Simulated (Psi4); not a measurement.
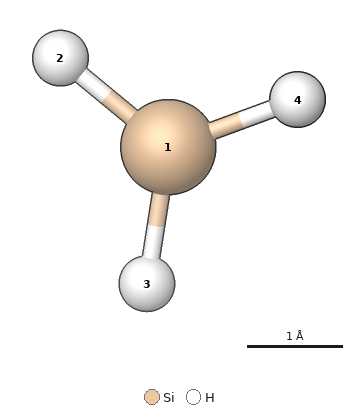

*The input geometry (ball-and-stick view, seen on its broad side; atoms are numbered from 1 in the order of the input).*

# Single-point calculation of SiH3 (charge +1)

System: SiH3, charge +1.
Method: DLPNO-MP2/cc-pVDZ-F12, RHF (Psi4 1.11).

The run did not end well. The geometry comes from this level: PBE0-D4/def2-TZVP.

**Input file (calc.in)**
```
memory 1.6 GB

molecule molecule1 {
  1 1
  Si
  H 1 r2
  H 1 r3 2 a3
  H 1 r4 2 a4 3 d4

  r2 = 1.471994
  r3 = 1.472003
  a3 = 119.9971
  r4 = 1.472009
  a4 = 120.00442
  d4 = -179.9997
  units angstrom
  symmetry c1
  no_reorient
  no_com
}

set globals {
  reference       rhf
  scf_type        df
  freeze_core     -2
  pno_convergence loose
  guess           sapgau
  screening       csam
  maxiter         60
}

result, w = energy('dlpno-mp2/cc-pVDZ-F12', return_wfn=True)
```

Run as:
```bash
psi4 calc.in calc.out -n 1
```

**Output**
```
Psi4 1.11 release

   => Loading Basis Set <=

    Name: CC-PVDZ-F12
    Role: ORBITAL
    Keyword: BASIS

         ---------------------------------------------------------
                                   SCF
                              RHF Reference
                        1 Threads,   1525 MiB Core
         ---------------------------------------------------------

  ==> Geometry <==

    Molecular point group: c1
    Full point group: C1

    Geometry (in Angstrom), charge = 1, multiplicity = 1:

       Center              X                  Y                   Z               Mass
    ------------   -----------------  -----------------  -----------------  -----------------
         SI           0.000000216989    -0.000002888077     0.000001489489    27.976926534650
         H            0.000000216989    -0.000002888077     1.471995489489     1.007825032230
         H            0.000000216989     1.274826355120    -0.735935486548     1.007825032230
         H           -0.000006457536    -1.274743294864    -0.736101350706     1.007825032230

  Running in c1 symmetry.

  Rotational constants: A =      5.14663  B =      5.14616  C =      2.57320 [cm^-1]
  Rotational constants: A = 154292.20382  B = 154278.00586  C =  77142.55226 [MHz]
  Nuclear repulsion =   15.721449199260219

  Charge       = 1
  Multiplicity = 1
  Electrons    = 16
  Nalpha       = 8
  Nbeta        = 8

  ==> Algorithm <==

  SCF Algorithm Type is DF.
  DIIS enabled.
  MOM disabled.
  Fractional occupation disabled.
  Guess Type is SAPGAU.
  Energy threshold   = 1.00e-08
  Density threshold  = 1.00e-08
  Integral threshold = 1.00e-12

  ==> Primary Basis <==

  Basis Set: CC-PVDZ-F12
    Blend: CC-PVDZ-F12
    Number of shells: 30
    Number of basis functions: 66
    Number of Cartesian functions: 69
    Spherical Harmonics?: true
    Max angular momentum: 2

   => Loading Basis Set <=

    Name: (CC-PVDZ-F12 AUX)
    Role: JKFIT
    Keyword: DF_BASIS_SCF

   => Loading Basis Set <=

    Name: SAP_HELFEM_LARGE
    Role: ORBITAL
    Keyword: SAPGAU_BASIS

  ==> Integral Setup <==

  DFHelper Memory: AOs need 0.007 GiB; user supplied 1.118 GiB.
  SCF_SUBTYPE=INCORE selected. In-core MEM_DF algorithm will be used.
  Using in-core AOs.

  ==> MemDFJK: Density-Fitted J/K Matrices <==

    J tasked:                   Yes
    K tasked:                   Yes
    wK tasked:                   No
    Memory [MiB]:              1144
    Algorithm:                 Core
    Schwarz Cutoff:           1E-12
    Mask sparsity (%):       0.0000
    Fitting Condition:        1E-10

   => Auxiliary Basis Set <=

  Basis Set: (CC-PVDZ-F12 AUX)
    Blend: DEF2-UNIVERSAL-JKFIT
    Number of shells: 56
    Number of basis functions: 182
    Number of Cartesian functions: 215
    Spherical Harmonics?: true
    Max angular momentum: 4

  Minimum eigenvalue in the overlap matrix is 4.6737103342E-03.
  Reciprocal condition number of the overlap matrix is 8.5789776751E-04.
    Using symmetric orthogonalization.

  ==> Pre-Iterations <==

   -------------------------------------------------------
    Irrep   Nso     Nmo     Nalpha   Nbeta   Ndocc  Nsocc
   -------------------------------------------------------
     A         66      66       8       8       8       0
   -------------------------------------------------------
    Total      66      66       8       8       8       0
   -------------------------------------------------------

  ==> Iterations <==

                           Total Energy        Delta E     RMS |[F,P]|

   @DF-RHF iter   1:  -290.32686809937007   -2.90327e+02   5.44423e-03 ADIIS/DIIS
   @DF-RHF iter   2:  -290.36271506933110   -3.58470e-02   6.11296e-04 ADIIS/DIIS
   @DF-RHF iter   3:  -290.36341998312281   -7.04914e-04   1.12784e-04 ADIIS/DIIS
   @DF-RHF iter   4:  -290.36345344396096   -3.34608e-05   2.75452e-05 DIIS
   @DF-RHF iter   5:  -290.36345728801808   -3.84406e-06   5.43989e-06 DIIS
   @DF-RHF iter   6:  -290.36345747601740   -1.87999e-07   6.38935e-07 DIIS
   @DF-RHF iter   7:  -290.36345747890311   -2.88571e-09   6.75333e-08 DIIS
   @DF-RHF iter   8:  -290.36345747892852   -2.54090e-11   3.73502e-09 DIIS
  Energy and wave function converged.

  ==> Post-Iterations <==

    Orbital Energies [Eh]
    ---------------------

    Doubly Occupied:

       1A    -69.117432     2A     -6.462601     3A     -4.569251
       4A     -4.565400     5A     -4.565399     6A     -0.986659
       7A     -0.774890     8A     -0.774880

    Virtual:

       9A     -0.244416    10A     -0.105419    11A     -0.083225
      12A     -0.083219    13A     -0.081684    14A     -0.062753
      15A     -0.052662    16A     -0.052656    17A      0.103158
      18A      0.103161    19A      0.152470    20A      0.152471
      21A      0.193218    22A      0.202471    23A      0.234824
      24A      0.234832    25A      0.238386    26A      0.351193
      27A      0.420484    28A      0.485291    29A      0.485311
      30A      0.535735    31A      0.566497    32A      0.566518
      33A      0.792222    34A      0.792241    35A      0.833666
      36A      0.833697    37A      0.923106    38A      1.013293
      39A      1.013294    40A      1.142254    41A      1.186277
      42A      1.186285    43A      1.193774    44A      1.312009
      45A      1.312022    46A      2.494504    47A      2.744039
      48A      2.744045    49A      2.803939    50A      2.803941
      51A      2.811074    52A      2.827470    53A      2.833132
      54A      2.896767    55A      2.896774    56A      3.131099
      57A      3.131127    58A      3.191487    59A      5.377400
      60A      5.377403    61A      5.495294    62A      5.637327
      63A      5.637360    64A     16.269226    65A     16.285092
      66A     16.285093

    Final Occupation by Irrep:
              A
    DOCC [     8 ]
    NA   [     8 ]
    NB   [     8 ]

  @DF-RHF Final Energy:  -290.36345747892852

   => Energetics <=

    Nuclear Repulsion Energy =             15.7214491992602188
    One-Electron Energy =                -428.5367874977160909
    Two-Electron Energy =                 122.4518808195273749
    Total Energy =                       -290.3634574789284670

Computation Completed

Properties will be evaluated at   0.000000,   0.000000,   0.000000 [a0]

Properties computed using the SCF density matrix

 Multipole Moments:

 ------------------------------------------------------------------------------------
     Multipole            Electronic (a.u.)      Nuclear  (a.u.)        Total (a.u.)
 ------------------------------------------------------------------------------------

 L = 1.  Multiply by 2.5417464519 to convert [e a0] to [Debye]
 Dipole X            :          0.0000079           -0.0000056            0.0000023
 Dipole Y            :         -0.0001161            0.0000751           -0.0000410
 Dipole Z            :          0.0000536           -0.0000387            0.0000149
 Magnitude           :                                                    0.0000437

 ------------------------------------------------------------------------------------

	total time  =          1 seconds =       0.02 minutes

  //>>>>>>>>>>>>>>>>>>>>>>>>>>>>>>>>>>>//
  //             DLPNO-MP2             //
  //<<<<<<<<<<<<<<<<<<<<<<<<<<<<<<<<<<<//

   => Loading Basis Set <=

    Name: (CC-PVDZ-F12 AUX)
    Role: RIFIT
    Keyword: DF_BASIS_MP2

   --------------------------------------------
                     DLPNO-MP2
   --------------------------------------------

  DLPNO convergence set to LOOSE.

  Detailed DLPNO thresholds and cutoffs:
    T_CUT_DO     = 2.000e-02
    T_CUT_PNO    = 1.000e-07
    T_CUT_DO_IJ  = 1.000e-05
    T_CUT_PRE    = 1.000e-06
    T_CUT_DO_PRE = 3.000e-02
    T_CUT_MKN    = 1.000e-03
    T_CUT_CLMO   = 1.000e-04
    T_CUT_CPAO   = 1.000e-04
    S_CUT        = 1.000e-08
    F_CUT        = 1.000e-05

RuntimeError:
Fatal Error: DLPNO Methods do not yet support custom frozen core policies!

Printing out the relevant lines from the Psithon --> Python processed input file:
    core.set_global_option("FREEZE_CORE", -2)
    core.set_global_option("PNO_CONVERGENCE", "loose")
    core.set_global_option("GUESS", "sapgau")
    core.set_global_option("SCREENING", "csam")
    core.set_global_option("MAXITER", 60)
--> result, w = energy('dlpno-mp2/cc-pVDZ-F12', return_wfn=True)

!----------------------------------------------------------------------------------!
!                                                                                  !
! Fatal Error: DLPNO Methods do not yet support custom frozen core policies!       !
!                                                                                  !
!----------------------------------------------------------------------------------!

    Psi4 run time: 0:00:00.46
```

**Outcome**

| quantity | value |
| --- | --- |
| outcome | ended with an error |
| hardware | 1 thread of AMD EPYC (Zen 5), 16 GiB of memory available, shared host |
| wall time | 1 s |
| peak memory | 0.26 GiB |

**What went wrong**

Settings chosen away from the usual ones: guess set to sapgau; screening set to csam; freeze_core set to -2 (from true). The run ended with an error: “Fatal Error: DLPNO Methods do not yet support custom frozen core policies!”
